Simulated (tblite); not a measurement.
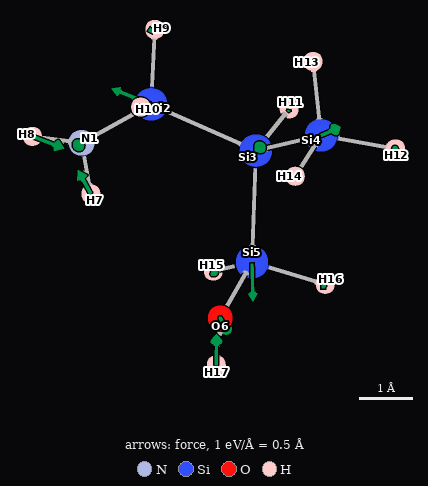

Starting geometry of Si4NH11O with the computed forces as green arrows. A ball-and-stick model, seen at a tilt.

The calculation used GFN2-xTB geometry optimisation, gas phase in tblite 0.8.0. 

**Is this structure relaxed? If not, where do the atoms go?**

It isn't relaxed: the largest force vector, on O6, is 2.20 eV/Å. The final displacements have little in common with the starting forces (cosine between the two patterns 0.22). The energy falls by 72.9 kJ/mol in 151 geometry steps. H7 moves most after the best rigid fit: 0.95 Å. Largest moves by element: H 0.95 Å, O 0.81 Å, N 0.54 Å, Si 0.27 Å. Some distances before and after: Si2–Si3 2.219 → 2.329 Å, Si3–Si5 2.225 → 2.316 Å, Si5–O6 1.697 → 1.644 Å, N1–H8 1.051 → 1.007 Å. Among the angles between lasting bonds that change: Si3–Si5–O6 113.8° → 99.4°, Si5–O6–H17 106.9° → 120.6°, Si3–Si5–H16 106.9° → 117.9°. Among other motions, groups turn about Si2–Si3 by about 25°.

Cost: the GFN2-xTB geometry optimisation behind this (17 atoms in its input) took 0.95 s (wall time) on one thread of AMD EPYC 9R45, with a peak memory of 0.18 GiB. The host was shared, so the time is rough.
